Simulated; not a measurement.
# Geometry relaxation of MoTe2C (part 1 of 3)

The run: geometry relaxation of MoTe2C (slab, 4 atoms in the cell). Method and program: DFT PBE+D3(BJ), scalar-relativistic, plane waves, PAW, PAW set soft_1, spin-polarised.

The input holds or restrains some coordinates. Forces given for the steps count only the free coordinates. Figures and captions count atoms from 1; the log counts them from 0 in places.

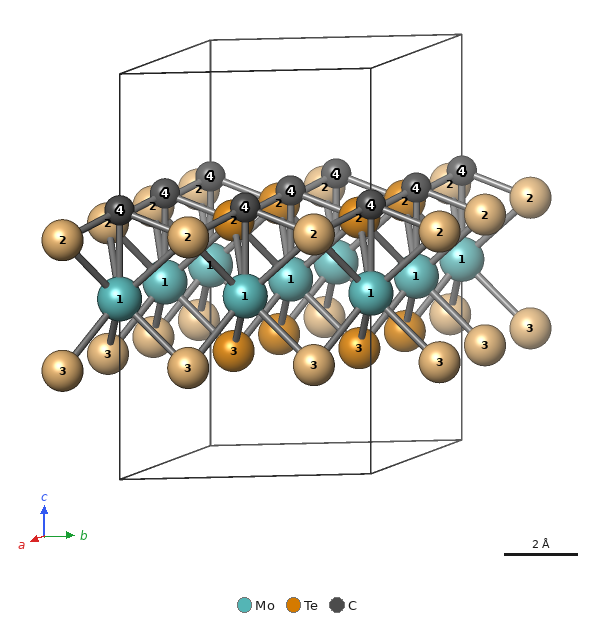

**Figure 1.** The structure as given in the input (ball-and-stick view of the 2 × 2 repeat of the cell, with the vacuum cut short, seen slightly off an axis; neighbours outside the cell are drawn fainter; atoms are numbered from 1 in the order of the input). An atom can appear more than once, as a periodic image.

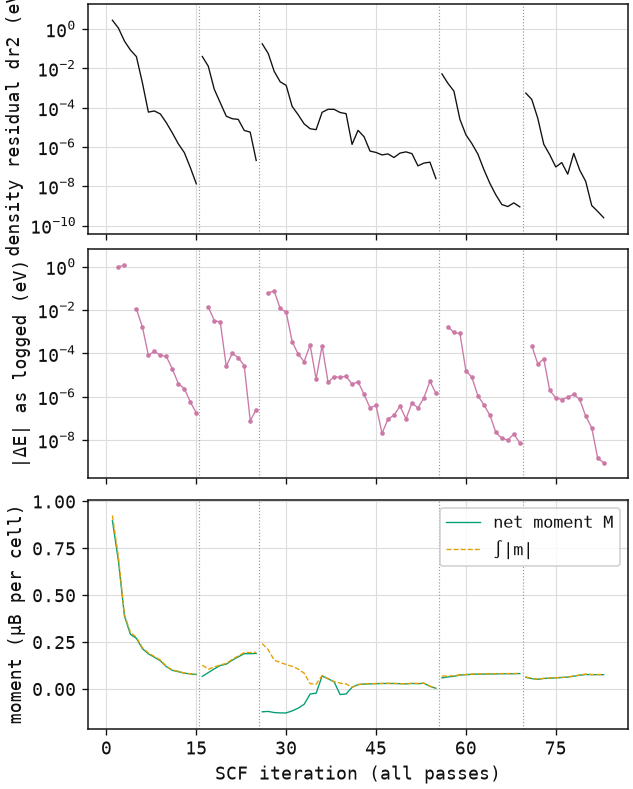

**Figure 2.** Convergence of the self-consistent field: density residual dr2, size of the energy change and magnetic moment against the SCF iteration. The dotted lines part the SCF passes of the relaxation: geometry steps, rejected trials and re-solves on a re-selected basis. The 5 passes take 10 to 30 iterations each, 83 in all. The net moment goes from 0.9 to 0.1 μB per cell.

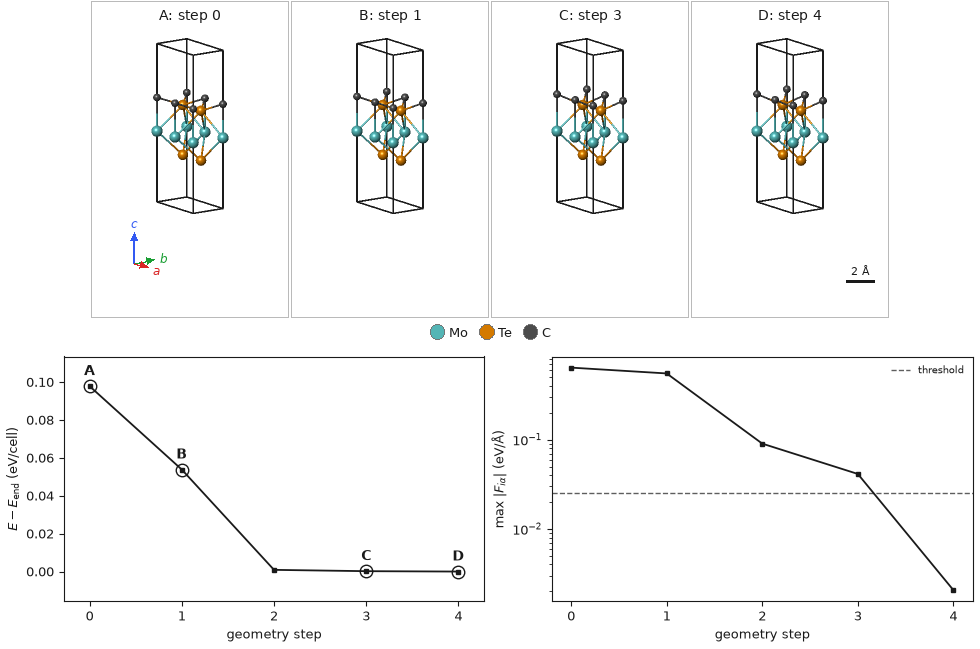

**Figure 3.** Frames of the restrained relaxation (ball-and-stick view of the 2 × 1 repeat of the cell, with the vacuum cut short, seen slightly off an axis) above the curves, on which the letters mark them (the first geometry is step 0 here and step 1 in the log).

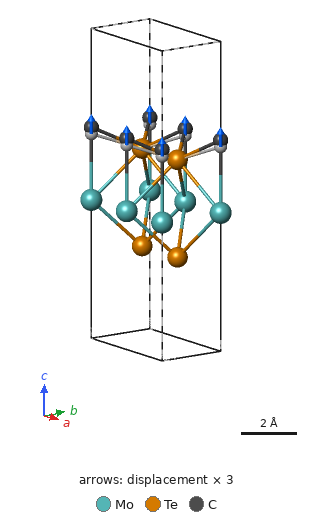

**Figure 4.** Start (faint) and end (solid) with the displacements as blue arrows, magnified 3 times (ball-and-stick view of the 2 × 1 repeat of the cell, with the vacuum cut short, seen slightly off an axis). The atom that moves furthest is C4 (0.25 Å). Te and Mo stay in place. The lattice vectors keep their values. Distances before and after: Mo1–C4 2.465 → 2.712 Å, Te2–C4 2.125 → 2.213 Å. Among the angles that change: C4–Te2–C4 111.1° → 104.7°, Te2–C4–Te2 111.1° → 104.7°, Mo1–C4–Te2 72.2° → 66.1°. After 4 geometry steps the energy has fallen by 97.9 meV per cell of the calculation. Largest force component: 0.64 eV/Å at the start, 0.0021 eV/Å at the end. (Atoms are counted from 1 in the order of the input.)

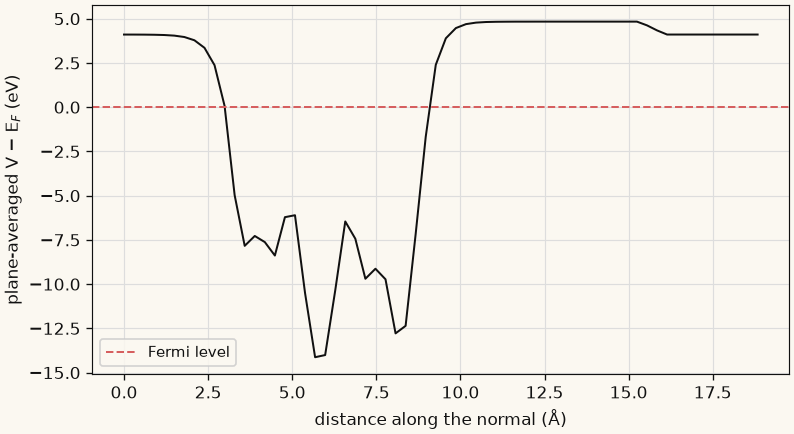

**Figure 5.** Plane average of the electrostatic potential energy of an electron across the cell, from the Fermi level. The vacuum level lies 4.84 eV above the Fermi level on the upper side and 4.11 eV on the lower.

The input that produced these results follows, with the program's output.

### Input
```yaml
crystal:
  lattice:
    - [3.5045961074, 0.0, 0.0]
    - [-1.7522980537, 3.035069259, 0.0]
    - [0.0, 0.0, 19.1332137024]
  atoms:
    - { symbol: Mo, position: [0.0, 0.0, 0.3040057432] }
    - { symbol: Te, position: [0.3333333333, 0.6666666667, 0.3989509458] }
    - { symbol: Te, position: [0.3333333333, 0.6666666667, 0.2090605406] }
    - { symbol: C, position: [1.0, 1.0, 0.4328173134], spin: 2.0 }
basis:
  ecutwfc: 420
kpoints:
  mp_grid: { grid: [9, 9, 1] }
hamiltonian:
  xc: pbe
  pseudopotentials: { kind: paw, paw: { folder: soft_1 } }
  dispersion: d3bj
scf:
  occupations: { method: gaussian, width: 0.05 }
output:
  forces: true
  eigenvalues: true
  populations: true
magnetization:
  spin_polarized: true
relax:
  adjacent_minimum: "off"
  f_tol: 0.025
  max_steps: 16
  constraints: [{ sites: [0, 1, 2] }, { sites: [3], fix: xy }]
efield:
  axis: 3
  dipole_correction: true
  ramp_width: 0.04
```

Run as:
```bash
dft run input.yaml --threads 2 --pin off --max-ram 6144MiB --backend cpu --events-out ev --progress --plain --runs-dir out
```

### Log
```
Engine: dft, aarch64-unknown-linux-gnu
Pseudopotentials: kind: paw
Pseudopotential: Mo, paw, valence charge 14, recommended cutoff 420 eV (normal), [file]
Pseudopotential: Te, paw, valence charge 16, recommended cutoff 420 eV (normal), [file]
Pseudopotential: C, paw, valence charge 4, recommended cutoff 420 eV (normal), [file]
Functional definition: PBE
  parameter kappa = 0.804
  parameter beta = 0.06672455060314922
  exchange = pbe_x(kappa = kappa, mu = beta*pi^2/3)
  correlation = pbe_c(beta = beta)
Crystal: 4 atoms, lattice volume = 203.514 Å³
Basis set: ecut = 420 eV, 3969 PW (Γ), exchange–correlation on 48×48×256 points (8 copies of the dense FFT grid, shifted against one another)
Bands: 32, of which v1, the nominal top of the filled ones, is band 25 counted from 1 (24 counted from 0)
Symmetry: 6 space group operations
k-points: 12 of 81 (time reversal used)
Non-local potential: Mo, projectors of the file, l = 0: 3, l = 1: 2, l = 2: 2, l = 3: 1
Non-local potential: Te, projectors of the file, l = 0: 2, l = 1: 2, l = 2: 2, l = 3: 1
Non-local potential: C, projectors of the file, l = 0: 2, l = 1: 2, l = 2: 1
PAW form: soft (Blöchl's): semilocal exchange-correlation on the pseudo side does not see the compensation charge
PAW one-centre angular grid: Mo, 590 points (default); XC on 64 Gauss nodes
PAW one-centre angular grid: Te, 590 points (default); XC on 64 Gauss nodes
PAW one-centre angular grid: C, 110 points (default); XC on 64 Gauss nodes
Initial density: superposition of atomic densities (neutral atoms: chi_scale 0, normalization atom)
Starting moments: Σ|m| = 2 μB on 1 of 4 sites
Initial wavefunctions: pseudopotential atomic-orbital guess
Functional: x = pbe(κ = 0.804, μ = 0.2195149727645171), c = pbe(β = 0.06672455060314922)
SCF iter   1: F=—  HF=-19161.687717 eV  |F-HF|=—  |Δ(HF+E_count)|=         —  Δρ=2.75e-2 (↑1.49e-2 ↓2.75e-2)  dr2=2.82e0  dr2_m=4.80e-1  M=0.897 μB ∫|m|=0.925 μB  β_m=0.54  ethr=3.10e-3  p=0.000 e·Å  D=1.43e-7 V/Å  ΔV_dip=-0.00 eV  dr2_dipole=5.04e-2  V_vac-E_F(+/−)=4.74/4.74 eV  ⟨swp⟩=10.3  Hψ=4169  notcnv=0
Mixer restart at iter 1: flushing history
efield: sawtooth ramp at fractional position 0.8009 (placed from the atoms, in the widest stretch of the axis that holds none; the zero of the levels goes with the place), width 0.0400; the density the first Hamiltonian is built on has a dipole p = 0.000 e·Å; the dipole correction subtracts the counter field D = 1.43e-7 V/Å, which shifts the + side's vacuum level by -0.00 eV against the − side's; the planar-averaged density in the ramp window peaks in size at 3.9e-7 e/Å³
preconditioner: auto → LDOS  [metal: Δε(μ)=0.030 eV  Ē_g=9.058 eV  σ=0.050 eV  W_gap=0.31  n_scr=30 (ndim 8)  ℏωp=12.2 eV  f_vac=0.591  D(μ)=3.29/eV (n_scr^D=10)]
spin=Collinear: LDOS preconditioning applied to the charge; magnetization (m = ρ↑ − ρ↓) channel mixes plain (no charge-response kernel on spin).
SCF iter   2: F=—  HF=-19162.677400 eV  |F-HF|=—  |Δ(HF+E_count)|=   9.90e-1  Δρ=1.72e-2 (↑1.02e-2 ↓1.72e-2)  dr2=1.13e0  dr2_m=2.01e-1  M=0.683 μB ∫|m|=0.705 μB  β_m=0.54  ethr=3.10e-3  p=-0.002 e·Å  D=-2.03e-3 V/Å  ΔV_dip=0.04 eV  dr2_dipole=3.34e-2  V_vac-E_F(+/−)=4.52/4.48 eV  ⟨swp⟩=2.7  Hψ=1280  notcnv=0  defer=41
density mixer auto → msr1: a metal under ldos (density of states about μ 1.11 of a free-electron gas's, 30 screened modes)
SCF iter   3: F=—  HF=-19163.851035 eV  |F-HF|=—  |Δ(HF+E_count)|=    1.17e0  Δρ=4.65e-3 (↑4.65e-3 ↓2.99e-3)  dr2=2.49e-1  dr2_m=4.80e-3  M=0.390 μB ∫|m|=0.398 μB  β_m=0.66  ethr=2.27e-3  p=-0.009 e·Å  D=-8.32e-3 V/Å  ΔV_dip=0.16 eV  dr2_dipole=2.56e-2  V_vac-E_F(+/−)=4.25/4.09 eV  ⟨swp⟩=3.4  Hψ=1292  notcnv=0  defer=41
SCF iter   4: F=—  HF=-19163.901926 eV  |F-HF|=—  |Δ(HF+E_count)|=         —  Δρ=3.38e-3 (↑3.38e-3 ↓1.79e-3)  dr2=8.61e-2  dr2_m=7.29e-3  M=0.291 μB ∫|m|=0.301 μB  β_m=0.66  ethr=4.97e-4  p=-0.019 e·Å  D=-1.67e-2 V/Å  ΔV_dip=0.32 eV  dr2_dipole=1.17e-2  V_vac-E_F(+/−)=4.38/4.06 eV  ⟨swp⟩=2.1  Hψ=1029  notcnv=0  defer=40
SCF iter   5: F=—  HF=-19163.890829 eV  |F-HF|=—  |Δ(HF+E_count)|=   1.11e-2  Δρ=1.74e-3 (↑1.74e-3 ↓8.84e-4)  dr2=4.00e-2  dr2_m=1.38e-3  M=0.270 μB ∫|m|=0.276 μB  β_m=0.83  ethr=1.72e-4  p=-0.024 e·Å  D=-2.12e-2 V/Å  ΔV_dip=0.40 eV  dr2_dipole=6.57e-3  V_vac-E_F(+/−)=4.45/4.05 eV  ⟨swp⟩=1.9  Hψ=921  notcnv=0  defer=40
SCF iter   6: F=—  HF=-19163.889159 eV  |F-HF|=—  |Δ(HF+E_count)|=   1.67e-3  Δρ=3.48e-4 (↑2.57e-4 ↓3.48e-4)  dr2=1.87e-3  dr2_m=8.18e-5  M=0.215 μB ∫|m|=0.220 μB  β_m=0.80  ethr=8.00e-5  p=-0.028 e·Å  D=-2.46e-2 V/Å  ΔV_dip=0.47 eV  dr2_dipole=3.71e-4  V_vac-E_F(+/−)=4.54/4.07 eV  ⟨swp⟩=2.0  Hψ=1036  notcnv=0  defer=40
SCF iter   7: F=—  HF=-19163.889242 eV  |F-HF|=—  |Δ(HF+E_count)|=   8.27e-5  Δρ=2.14e-4 (↑1.88e-4 ↓2.14e-4)  dr2=5.94e-5  dr2_m=6.56e-5  M=0.187 μB ∫|m|=0.192 μB  β_m=0.90  ethr=3.74e-6  p=-0.027 e·Å  D=-2.44e-2 V/Å  ΔV_dip=0.47 eV  dr2_dipole=1.13e-7  V_vac-E_F(+/−)=4.54/4.07 eV  ⟨swp⟩=2.4  Hψ=1111  notcnv=0  defer=38
SCF iter   8: F=—  HF=-19163.889365 eV  |F-HF|=—  |Δ(HF+E_count)|=   1.23e-4  Δρ=1.72e-4 (↑1.72e-4 ↓1.70e-4)  dr2=6.80e-5  dr2_m=4.83e-5  M=0.169 μB ∫|m|=0.173 μB  β_m=0.90  ethr=1.19e-7  p=-0.027 e·Å  D=-2.42e-2 V/Å  ΔV_dip=0.46 eV  dr2_dipole=1.44e-5  V_vac-E_F(+/−)=4.54/4.07 eV  ⟨swp⟩=3.0  Hψ=1535  notcnv=0  defer=38
SCF iter   9: F=—  HF=-19163.889449 eV  |F-HF|=—  |Δ(HF+E_count)|=   8.38e-5  Δρ=1.30e-4 (↑1.30e-4 ↓1.12e-4)  dr2=4.78e-5  dr2_m=2.34e-5  M=0.150 μB ∫|m|=0.154 μB  β_m=0.95  ethr=1.19e-7  p=-0.028 e·Å  D=-2.45e-2 V/Å  ΔV_dip=0.47 eV  dr2_dipole=5.86e-6  V_vac-E_F(+/−)=4.54/4.07 eV  ⟨swp⟩=2.0  Hψ=1356  notcnv=0  defer=38
SCF iter  10: F=—  HF=-19163.889521 eV  |F-HF|=—  |Δ(HF+E_count)|=   7.23e-5  Δρ=6.99e-5 (↑6.99e-5 ↓6.57e-5)  dr2=1.71e-5  dr2_m=6.02e-6  M=0.119 μB ∫|m|=0.121 μB  β_m=0.93  ethr=9.56e-8  p=-0.028 e·Å  D=-2.46e-2 V/Å  ΔV_dip=0.47 eV  dr2_dipole=1.98e-6  V_vac-E_F(+/−)=4.53/4.06 eV  ⟨swp⟩=2.3  Hψ=1387  notcnv=0  defer=38
SCF iter  11: F=—  HF=-19163.889540 eV  |F-HF|=—  |Δ(HF+E_count)|=   1.94e-5  Δρ=3.07e-5 (↑3.07e-5 ↓2.94e-5)  dr2=5.19e-6  dr2_m=1.15e-6  M=0.099 μB ∫|m|=0.101 μB  β_m=0.92  ethr=3.42e-8  p=-0.028 e·Å  D=-2.48e-2 V/Å  ΔV_dip=0.48 eV  dr2_dipole=4.42e-9  V_vac-E_F(+/−)=4.53/4.06 eV  ⟨swp⟩=2.9  Hψ=1475  notcnv=0  defer=38
SCF iter  12: F=—  HF=-19163.889544 eV  |F-HF|=—  |Δ(HF+E_count)|=   4.06e-6  Δρ=1.80e-5 (↑1.80e-5 ↓1.61e-5)  dr2=1.44e-6  dr2_m=4.19e-7  M=0.092 μB ∫|m|=0.094 μB  β_m=0.96  ethr=1.04e-8  p=-0.028 e·Å  D=-2.49e-2 V/Å  ΔV_dip=0.48 eV  dr2_dipole=1.95e-7  V_vac-E_F(+/−)=4.53/4.06 eV  ⟨swp⟩=2.5  Hψ=1403  notcnv=0  defer=38
SCF iter  13: F=—  HF=-19163.889547 eV  |F-HF|=—  |Δ(HF+E_count)|=   2.40e-6  Δρ=6.62e-6 (↑6.62e-6 ↓6.51e-6)  dr2=5.16e-7  dr2_m=5.19e-8  M=0.084 μB ∫|m|=0.085 μB  β_m=0.91  ethr=2.89e-9  p=-0.028 e·Å  D=-2.49e-2 V/Å  ΔV_dip=0.48 eV  dr2_dipole=1.20e-7  V_vac-E_F(+/−)=4.53/4.06 eV  ⟨swp⟩=2.8  Hψ=1476  notcnv=0  defer=38
SCF iter  14: F=—  HF=-19163.889547 eV  |F-HF|=—  |Δ(HF+E_count)|=   5.79e-7  Δρ=4.03e-6 (↑4.03e-6 ↓2.86e-6)  dr2=9.02e-8  dr2_m=1.72e-8  M=0.080 μB ∫|m|=0.081 μB  β_m=0.95  ethr=1.03e-9  p=-0.028 e·Å  D=-2.49e-2 V/Å  ΔV_dip=0.48 eV  dr2_dipole=2.11e-8  V_vac-E_F(+/−)=4.53/4.06 eV  ⟨swp⟩=12.0  Hψ=3536  notcnv=0
SCF iter  15: F=-19163.889548 eV  HF=-19163.889548 eV  |F-HF|=7.13e-9  |Δ(HF+E_count)|=   1.80e-7  Δρ=2.27e-6 (↑1.72e-6 ↓2.27e-6)  dr2=1.33e-8  dr2_m=6.49e-9  M=0.077 μB ∫|m|=0.078 μB  ethr=1.80e-10  p=-0.028 e·Å  D=-2.49e-2 V/Å  ΔV_dip=0.48 eV  dr2_dipole=4.34e-9  V_vac-E_F(+/−)=4.53/4.06 eV  ⟨swp⟩=4.5  Hψ=2308  notcnv=0
SCF 1 converged in 15 iterations: F = -19163.889548 eV  dr2 = 1.33e-8
  greatest PAW one-centre occupation: 0.999 electrons in one spin orbital (limit 2), on the Mo atom at site 0 (counted from 0), in its partial waves of l = 0
relax step   1: F+E_penalty+E_count = -19163.88954754 eV  Δ(F+E_penalty+E_count) = +0.000e0 eV  max|allowed force component| = 6.422e-1 eV/Å  Δτ_max = 0.0000 Å  (15 SCF iters, dr2 threshold 1.56e-5 eV, accepted)
Initial density: handed on by an earlier stage of this run
Starting moments: Σ|m| = 2 μB on 1 of 4 sites; this step starts from the density that it was given
Initial wavefunctions: those handed on with the density
iter 1 solved again at ethr=8.45e-5 eV; its pass at ethr=3.10e-3 eV (dr2=4.23e-2 eV) is discarded
```

The PBE+D3(BJ) relaxation behind this (4 atoms in its input) took 73 s (wall time) on 2 threads of Arm Neoverse V2, with a peak memory of 0.5 GiB. The host was shared, and the program was a development build.
